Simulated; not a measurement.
**SiH$_{5}$O: nudged elastic band**

System: SiH$_{5}$O, multiplicity 2.
Method: UHF/6-31G*.

It belongs to a series of runs on one base structure; here: band between the two ends.

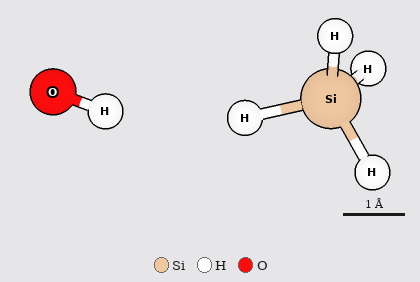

*The structure as given in the input (ball-and-stick view, seen at a tilt).*

Bond lengths as drawn: H–O 0.96 Å and H–Si 1.47 to 1.48 Å.

The input
```yaml
crystal:
  periodic: [false, false, false]
  atoms:
    - { symbol: Si, position_ang: [-0.038459, -0.058054, -0.274894] }
    - { symbol: H, position_ang: [-0.248309, -0.377904, 1.153972] }
    - { symbol: H, position_ang: [1.408507, 0.023089, -0.541803] }
    - { symbol: H, position_ang: [-0.679234, 1.234072, -0.577224] }
    - { symbol: H, position_ang: [-0.642204, -1.122812, -1.095863] }
    - { symbol: O, position_ang: [-0.076329, -0.128771, 4.438865] }
    - { symbol: H, position_ang: [-0.236972, -0.37072, 3.525448] }
magnetization:
  spin_polarized: true
  initial_magnetization: 1
basis:
  gaussian: { orbitals: "6-31G*" }
hamiltonian:
  xc: hf
neb:
  order_check: false
  images: 5
  f_tol: 0.03
  max_iterations: 60
  final_atoms:
    - { symbol: Si, position_ang: [-0.1589127, 0.31695915, -0.44169681] }
    - { symbol: H, position_ang: [-0.03377216, 0.34162863, 3.37284403] }
    - { symbol: H, position_ang: [1.2921265, 0.23810206, -0.19822628] }
    - { symbol: H, position_ang: [-0.42325593, 0.75681583, -1.82952747] }
    - { symbol: H, position_ang: [-0.82467566, -0.97581264, -0.18655508] }
    - { symbol: O, position_ang: [0.16962648, -0.43435241, 2.86782324] }
    - { symbol: H, position_ang: [-0.53413654, -1.04444062, 3.04383938] }
  initial_path:
    images:
      - { positions_ang: [[-0.038459, -0.058054, -0.274894], [-0.248309, -0.377904, 1.153972], [1.408507, 0.023089, -0.541803], [-0.679234, 1.234072, -0.577224], [-0.642204, -1.122812, -1.095863], [-0.076329, -0.128771, 4.438865], [-0.236972, -0.37072, 3.525448]] }
      - { positions_ang: [[-0.02458146, -0.03695869, -0.18296324], [-0.16639275, -0.25334279, 1.33960218], [1.39953672, 0.01802863, -0.52142699], [-0.68045742, 1.2224837, -0.54515329], [-0.65576273, -1.14302683, -0.89530306], [-0.05320362, -0.08966787, 3.96618839], [-0.33213874, -0.51861614, 3.46755701]] }
      - { positions_ang: [[-0.01070393, -0.01586337, -0.09103249], [-0.0844765, -0.12878158, 1.52523236], [1.39056644, 0.01296825, -0.50105098], [-0.68168084, 1.2108954, -0.51308257], [-0.66932147, -1.16324167, -0.69474312], [-0.03007823, -0.05056475, 3.49351177], [-0.42730547, -0.66651228, 3.40966603]] }
      - { positions_ang: [[0.00317361, 0.00523194, 0.00089827], [-0.00256025, -0.00422037, 1.71086253], [1.38159616, 0.00790788, -0.48067497], [-0.68290426, 1.19930709, -0.48101186], [-0.6828802, -1.1834565, -0.49418318], [-0.00695285, -0.01146162, 3.02083516], [-0.52247221, -0.81440842, 3.35177504]] }
      - { positions_ang: [[-0.05085516, 0.10914101, -0.14663342], [-0.01296422, 0.11106263, 2.26485636], [1.35177294, 0.08463927, -0.38652541], [-0.59635482, 1.05181001, -0.93051706], [-0.73014535, -1.11424188, -0.39164048], [0.05190693, -0.15242522, 2.96983118], [-0.52636032, -0.89108582, 3.24912982]] }
      - { positions_ang: [[-0.10488393, 0.21305008, -0.29416511], [-0.02336819, 0.22634563, 2.81885019], [1.32194972, 0.16137066, -0.29237584], [-0.50980537, 0.90431292, -1.38002227], [-0.7774105, -1.04502726, -0.28909778], [0.1107667, -0.29338881, 2.91882721], [-0.53024843, -0.96776322, 3.1464846]] }
      - { positions_ang: [[-0.1589127, 0.31695915, -0.44169681], [-0.03377216, 0.34162863, 3.37284403], [1.2921265, 0.23810206, -0.19822628], [-0.42325593, 0.75681583, -1.82952747], [-0.82467566, -0.97581264, -0.18655508], [0.16962648, -0.43435241, 2.86782324], [-0.53413654, -1.04444062, 3.04383938]] }
```

Run as:
```bash
dft run input.yaml --threads 1 --pin off --max-ram 2048MiB --backend cpu --events-out ev --progress --plain --runs-dir out
```

What the program printed
```
Engine: dft, aarch64-unknown-linux-gnu
Functional definition: HF
  exchange = exact_x
  correlation = 0
472 factors; integrals over basis functions are off by at most 7.7e-4 eV
mean field evaluation 1: about -9974.7572 eV, gradient 1.3e1 eV
mean field evaluation 2: about -9974.7857 eV, gradient 1.3e1 eV
mean field evaluation 4: about -9975.9014 eV, gradient 1.4e0 eV
mean field evaluation 8: about -9975.9149 eV, gradient 3.3e-3 eV
mean field evaluation 16: about -9975.9149 eV, gradient 1.8e-3 eV
mean field evaluation 32: about -9975.9158 eV, gradient 1.2e-4 eV
mean field evaluation 64: about -9975.9135 eV, gradient 3.8e-1 eV
mean field evaluation 96: about -9974.8959 eV, gradient 1.3e1 eV
mean field evaluation 128: about -9975.9147 eV, gradient 1.3e-4 eV
mean field -9975.91579171 eV, -366.6081434269 hartree, gradient 1.0e-10 eV, S^2 0.755156; 2 other end points of the search recorded, 0 dependent functions left out
the calculation of the forces begins
reference -9975.91579171 eV, -366.6081434269 hartree; 14, 13 occupied and 30, 31 virtual orbitals, 472 factors
473 factors; integrals over basis functions are off by at most 8.3e-4 eV
mean field -9976.21432311 eV, -366.6191142533 hartree, gradient 3.4e-5 eV, S^2 0.753878; 0 other end points of the search recorded, 0 dependent functions left out
[... from here on the field's lines of each further geometry are left out, up to the last ...]
NEB iter   1: max|band force component| = 1.144e2 eV/Å  barrier→ = 14.8257 eV  barrier← = 15.1242 eV  Δτ_max = 0.2000 Å  (948 SCF iters)
NEB iter   2: max|band force component| = 2.941e1 eV/Å  barrier→ = 2.4979 eV  barrier← = 2.7965 eV  Δτ_max = 0.2000 Å  (294 SCF iters)
NEB iter   3: max|band force component| = 1.709e1 eV/Å  barrier→ = 1.2547 eV  barrier← = 1.5533 eV  Δτ_max = 0.2000 Å  (280 SCF iters)
NEB iter   4: max|band force component| = 5.707e0 eV/Å  barrier→ = 1.0259 eV  barrier← = 1.3245 eV  Δτ_max = 0.2000 Å  (256 SCF iters)
NEB iter   5: max|band force component| = 2.991e0 eV/Å  barrier→ = 0.9975 eV  barrier← = 1.2960 eV  Δτ_max = 0.1905 Å  (246 SCF iters)
NEB iter   6: max|band force component| = 1.950e0 eV/Å  barrier→ = 1.1199 eV  barrier← = 1.4185 eV  Δτ_max = 0.2000 Å  (262 SCF iters)
NEB iter   7: max|band force component| = 2.134e0 eV/Å  barrier→ = 1.0667 eV  barrier← = 1.3652 eV  Δτ_max = 0.1017 Å  (267 SCF iters)
NEB iter   8: max|band force component| = 1.039e0 eV/Å  barrier→ = 0.9884 eV  barrier← = 1.2869 eV  Δτ_max = 0.1996 Å  (303 SCF iters)
NEB iter   9: max|band force component| = 1.226e0 eV/Å  barrier→ = 0.8722 eV  barrier← = 1.1708 eV  Δτ_max = 0.0998 Å  (270 SCF iters)
NEB iter  10: max|band force component| = 3.902e-1 eV/Å  barrier→ = 1.0958 eV  barrier← = 1.3943 eV  CI = image 3  Δτ_max = 0.0933 Å  (279 SCF iters)
NEB iter  11: max|band force component| = 2.998e-1 eV/Å  barrier→ = 1.0450 eV  barrier← = 1.3435 eV  CI = image 3  Δτ_max = 0.0658 Å  (341 SCF iters)
NEB iter  12: max|band force component| = 1.346e-1 eV/Å  barrier→ = 1.0399 eV  barrier← = 1.3384 eV  CI = image 3  Δτ_max = 0.0873 Å  (301 SCF iters)
NEB iter  13: max|band force component| = 1.926e-1 eV/Å  barrier→ = 1.0272 eV  barrier← = 1.3257 eV  CI = image 3  Δτ_max = 0.0441 Å  (306 SCF iters)
NEB iter  14: max|band force component| = 1.841e-1 eV/Å  barrier→ = 1.0236 eV  barrier← = 1.3221 eV  CI = image 3  Δτ_max = 0.0441 Å  (330 SCF iters)
NEB iter  15: max|band force component| = 1.484e-1 eV/Å  barrier→ = 1.0207 eV  barrier← = 1.3192 eV  CI = image 3  Δτ_max = 0.0444 Å  (269 SCF iters)
NEB iter  16: max|band force component| = 7.888e-2 eV/Å  barrier→ = 1.0201 eV  barrier← = 1.3186 eV  CI = image 3  Δτ_max = 0.0439 Å  (261 SCF iters)
NEB iter  17: max|band force component| = 4.217e-2 eV/Å  barrier→ = 1.0200 eV  barrier← = 1.3185 eV  CI = image 3  Δτ_max = 0.0437 Å  (287 SCF iters)
the calculation of the forces begins
reference -9976.18240031 eV, -366.6179411121 hartree; 14, 13 occupied and 30, 31 virtual orbitals, 472 factors
472 factors; integrals over basis functions are off by at most 8.6e-4 eV
mean field -9974.89581237 eV, -366.5706598775 hartree, gradient 1.9e-5 eV, S^2 0.793171; 1 other end points of the search recorded, 0 dependent functions left out
the calculation of the forces begins
reference -9974.89581237 eV, -366.5706598775 hartree; 14, 13 occupied and 30, 31 virtual orbitals, 472 factors
NEB iter  18: max|band force component| = 2.675e-2 eV/Å  barrier→ = 1.0200 eV  barrier← = 1.3185 eV  CI = image 3  Δτ_max = 0.0000 Å  (780 SCF iters)
```

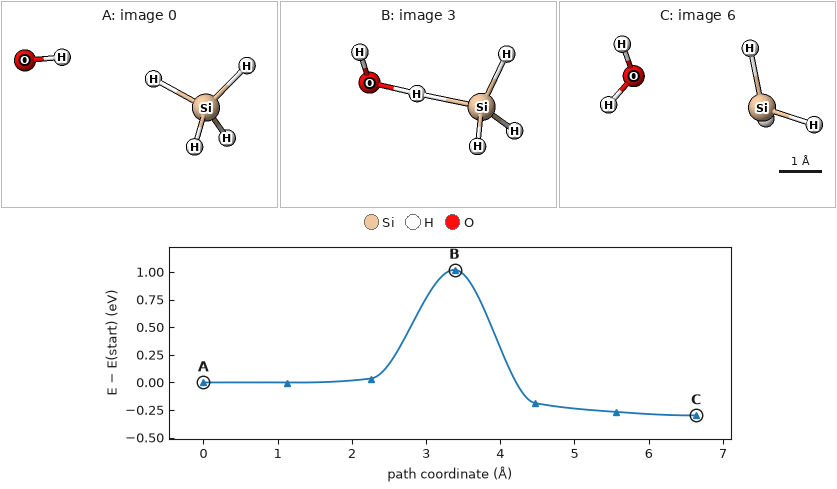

*Images of the last band (counted from 0; ball-and-stick, seen at a tilt) above the energy along the path; the line is a cubic interpolation that uses the forces.*

The highest image is number 3, 1.020 eV above the start and 1.319 eV above the end (the climbing image); the end lies 0.299 eV below the start. The path is 6.64 Å long. The band converged in 18 iterations.

```
Total energy: -9974.89581237 eV, -366.5706598775 hartree
Atom 0 at     0.013305    -0.018668     0.046533 Å, force    -0.004307     0.001237    -0.003671 eV/Å
Atom 1 at     0.059385    -0.049055     1.725110 Å, force     0.000240    -0.000534     0.010158 eV/Å
Atom 2 at     1.400499     0.051714    -0.443811 Å, force     0.002758    -0.000347    -0.001332 eV/Å
Atom 3 at    -0.755361     1.160384    -0.392593 Å, force     0.000945    -0.001428     0.000689 eV/Å
Atom 4 at    -0.637001    -1.254100    -0.432198 Å, force     0.000502     0.000711     0.000935 eV/Å
Atom 5 at     0.106384    -0.102692     2.980736 Å, force    -0.004254    -0.001463    -0.004532 eV/Å
Atom 6 at    -0.700211    -0.588683     3.144725 Å, force     0.004116     0.001824    -0.002246 eV/Å
Dipole moment:    -0.299790    -0.163258    -0.209784 e Å
this run last wrote the band of iteration 18 to [file]
```

The last band as extended XYZ (Å, eV, eV/Å)
```
7
Properties=species:S:1:pos:R:3:forces:R:3 image=0 energy=-9975.91579
Si   -0.0385   -0.0581   -0.2749   -0.0001  -0.0002  -0.0057
H    -0.2483   -0.3779    1.1540   -0.0008  -0.0012   0.0012
H     1.4085    0.0231   -0.5418   -0.0003  -0.0007   0.0020
H    -0.6792    1.2341   -0.5772   -0.0004  -0.0005   0.0021
H    -0.6422   -1.1228   -1.0959    0.0008   0.0013   0.0000
O    -0.0763   -0.1288    4.4389    0.0000   0.0001   0.0017
H    -0.2370   -0.3707    3.5254    0.0008   0.0012  -0.0013
7
Properties=species:S:1:pos:R:3:forces:R:3 image=1 energy=-9975.91641
Si   -0.0762    0.0315   -0.2558    0.0050   0.0013  -0.0040
H    -0.4668    0.2106    1.1592   -0.0011   0.0030   0.0064
H     1.3941    0.0592   -0.3554   -0.0024  -0.0007   0.0011
H    -0.6532    1.1284   -1.0535    0.0004   0.0002   0.0005
H    -0.5887   -1.2631   -0.7381   -0.0007  -0.0028   0.0030
O     0.0484   -0.7544    4.3162    0.0033   0.0020  -0.0072
H    -0.1708   -0.2134    3.5559   -0.0046  -0.0030   0.0002
7
Properties=species:S:1:pos:R:3:forces:R:3 image=2 energy=-9975.88021
Si    0.0020    0.0553   -0.1221    0.0033   0.0010  -0.0300
H    -0.0611    0.2244    1.3395   -0.0129   0.0232  -0.0266
H     1.4089    0.0730   -0.5597   -0.0024   0.0007  -0.0084
H    -0.7400    1.1574   -0.7613    0.0010   0.0006  -0.0321
H    -0.6182   -1.2335   -0.4862    0.0027   0.0059  -0.0048
O     0.1927   -0.4559    3.7659    0.0042  -0.0300   0.0740
H    -0.6973   -0.6218    3.4524    0.0040  -0.0014   0.0280
7
Properties=species:S:1:pos:R:3:forces:R:3 image=3 energy=-9974.89581
Si    0.0133   -0.0187    0.0465   -0.0043   0.0012  -0.0037
H     0.0594   -0.0491    1.7251    0.0002  -0.0005   0.0102
H     1.4005    0.0517   -0.4438    0.0028  -0.0003  -0.0013
H    -0.7554    1.1604   -0.3926    0.0009  -0.0014   0.0007
H    -0.6370   -1.2541   -0.4322    0.0005   0.0007   0.0009
O     0.1064   -0.1027    2.9807   -0.0043  -0.0015  -0.0045
H    -0.7002   -0.5887    3.1447    0.0041   0.0018  -0.0022
7
Properties=species:S:1:pos:R:3:forces:R:3 image=4 energy=-9976.10299
Si    0.0363    0.0200   -0.3139   -0.0025   0.0142  -0.0748
H     0.1337    0.0409    2.4335    0.0090   0.0117   0.1061
H     1.4326    0.1037   -0.7736    0.0028   0.0016  -0.0486
H    -0.7690    1.1691   -0.7643    0.0045  -0.0028  -0.0491
H    -0.5884   -1.2630   -0.6831   -0.0010  -0.0010  -0.0320
O     0.0293   -0.1968    3.3449    0.0025  -0.0110   0.0652
H    -0.7873   -0.6750    3.3850   -0.0153  -0.0128   0.0332
7
Properties=species:S:1:pos:R:3:forces:R:3 image=5 energy=-9976.18240
Si   -0.0683    0.1723   -0.4249   -0.0044  -0.0002   0.0127
H     0.0836    0.3712    3.0049   -0.0201   0.0171   0.0308
H     1.3996    0.1644   -0.5605    0.0094   0.0009   0.0089
H    -0.6858    1.0679   -1.4213   -0.0063   0.0115  -0.0503
H    -0.6198   -1.1912   -0.5305   -0.0093  -0.0047   0.0075
O     0.1363   -0.5500    3.2187    0.0364  -0.0379  -0.0040
H    -0.7587   -0.8357    3.3421   -0.0058   0.0133  -0.0057
7
Properties=species:S:1:pos:R:3:forces:R:3 image=6 energy=-9976.21432
Si   -0.1589    0.3170   -0.4417    0.0053  -0.0014   0.0174
H    -0.0338    0.3416    3.3728    0.0103  -0.0080  -0.0122
H     1.2921    0.2381   -0.1982   -0.0024   0.0006  -0.0024
H    -0.4233    0.7568   -1.8295   -0.0036  -0.0075  -0.0048
H    -0.8247   -0.9758   -0.1866   -0.0001   0.0082  -0.0081
O     0.1696   -0.4344    2.8678   -0.0206   0.0086   0.0230
H    -0.5341   -1.0444    3.0438    0.0111  -0.0005  -0.0129
```

Key numbers

```csv
quantity,value
outcome,converged
"highest image above the start",1.020 eV
"highest image above the end",1.319 eV
hardware,"1 thread of Arm Neoverse V2, 24 GiB of memory available, shared host"
wall time,35 s
peak memory,0.098 GiB
```

Remarks

Whether the highest image is a saddle point, and of what order, was not checked.
